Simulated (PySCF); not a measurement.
## Geometry relaxation, with input and output: SiH₃O

- system: SiH₃O, multiplicity 2
- method: PBE0-D3(BJ)/ma-def2-SVP geometry optimisation, gas phase (PySCF 2.14.0)

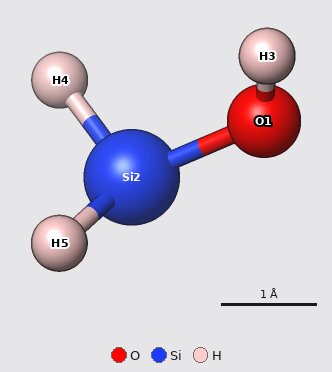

Fig. 1: The starting structure (ball-and-stick view, seen at a tilt; atoms are numbered from 1 in the order of the input).

**Summary**

```json
{"quantity": "outcome", "value": "converged"}
{"quantity": "total energy", "value": "−366.144584 hartree"}
{"quantity": "⟨S²⟩", "value": "0.752"}
{"quantity": "dipole moment", "value": "1.50 D"}
{"quantity": "point group", "value": "Cs"}
{"quantity": "hardware", "value": "1 CPU thread, shared host"}
{"quantity": "wall time", "value": "3.3 s"}
{"quantity": "peak memory", "value": "0.27 GiB"}
```

**Input file**
```
{"job": {"xc": "PBE0", "basis": "ma-def2-SVP", "d3": "d3bj", "grid": 1, "kind": "geom"}, "charge": 0, "multiplicity": 2}
O      1.068946    -0.245165    -0.375872
Si    -0.532997     0.025833    -0.409157
H      1.589603    -0.199424     0.427501
H     -0.849273     1.398507    -0.038680
H     -1.259035    -0.974046     0.361837
```

The first line tells a small driver script what to run in PySCF; the rest is the geometry in Å.

Launch command:
```bash
OMP_NUM_THREADS=1 python <driver script> task.json out
```

**Output**
```
step   0  E = -366.14166006  max force = 0.028812
step   1  E = -366.14454388  max force = 0.002697
step   2  E = -366.14457762  max force = 0.000467
step   3  E = -366.14458357  max force = 0.000352
optimisation converged
```

**Trajectory as extended XYZ (Å, eV, eV/Å), 4 frames, from step=0 to step=3**
```
5
Properties=species:S:1:pos:R:3:forces:R:3 step=0 energy=-9963.22205
O     1.0690   -0.2452   -0.3759    1.4816  -0.2434   0.0251
Si   -0.5330    0.0258   -0.4092   -0.8971  -0.0043  -0.9418
H     1.5896   -0.1994    0.4275    0.1161  -0.0096   0.0752
H    -0.8493    1.3985   -0.0387   -0.2501   0.7088   0.3225
H    -1.2590   -0.9740    0.3618   -0.4505  -0.4515   0.5190
5
Properties=species:S:1:pos:R:3:forces:R:3 step=1 energy=-9963.30052
O     1.1137   -0.2503   -0.3912   -0.1067   0.0022  -0.1387
Si   -0.5379    0.0189   -0.4567    0.0512   0.0052   0.0855
H     1.6048   -0.2046    0.4312    0.0429   0.0076   0.1166
H    -0.8803    1.4088   -0.0066    0.0080   0.0148  -0.0360
H    -1.2852   -0.9685    0.3910    0.0045  -0.0299  -0.0275
5
Properties=species:S:1:pos:R:3:forces:R:3 step=2 energy=-9963.30144
O     1.1156   -0.2448   -0.3863    0.0045   0.0104   0.0240
Si   -0.5356    0.0207   -0.4531    0.0194  -0.0063  -0.0055
H     1.5979   -0.2071    0.4452   -0.0201  -0.0042  -0.0197
H    -0.8802    1.4146   -0.0187   -0.0047  -0.0041   0.0006
H    -1.2823   -0.9788    0.3804    0.0010   0.0043   0.0006
5
Properties=species:S:1:pos:R:3:forces:R:3 step=3 energy=-9963.30160
O     1.1191   -0.2380   -0.3818    0.0086   0.0098   0.0181
Si   -0.5321    0.0220   -0.4564   -0.0002  -0.0045  -0.0120
H     1.5915   -0.2152    0.4556   -0.0056  -0.0070  -0.0078
H    -0.8835    1.4149   -0.0244   -0.0044  -0.0024  -0.0001
H    -1.2794   -0.9793    0.3743    0.0017   0.0041   0.0017
```

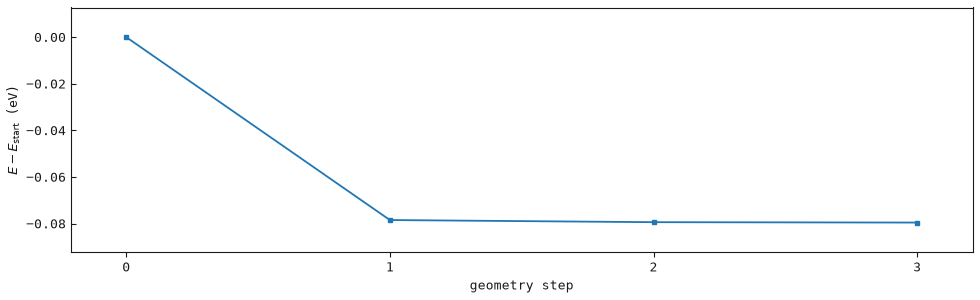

Fig. 2: Progress of the relaxation, step by step (steps are counted from 0).

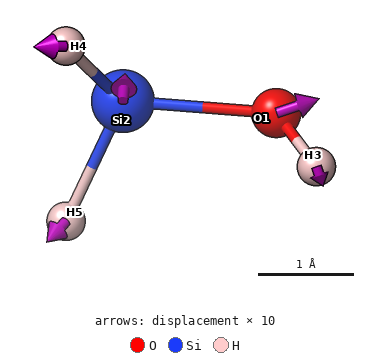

Fig. 3: The starting structure with the displacements as pink arrows, magnified 10 times (ball-and-stick view, seen at a tilt). The two geometries are laid on each other by the best rigid fit. Over 3 geometry steps the energy falls by 0.080 eV. The largest force component goes from 1.5 to 0.018 eV/Å. The atom that moves furthest after the best rigid fit is O1 (0.049 Å). Largest moves by element: O 0.049 Å, Si 0.043 Å, H 0.039 Å. Among the contacts that change: O1–Si2 1.625 → 1.673 Å, Si2–H4 1.457 → 1.500 Å. Among the angles that change: H4–Si2–H5 113.8° → 110.1°. (Atoms are counted from 1 in the order of the input.)

Hardware: one thread of AMD EPYC 7B13. The machine was shared with other jobs.
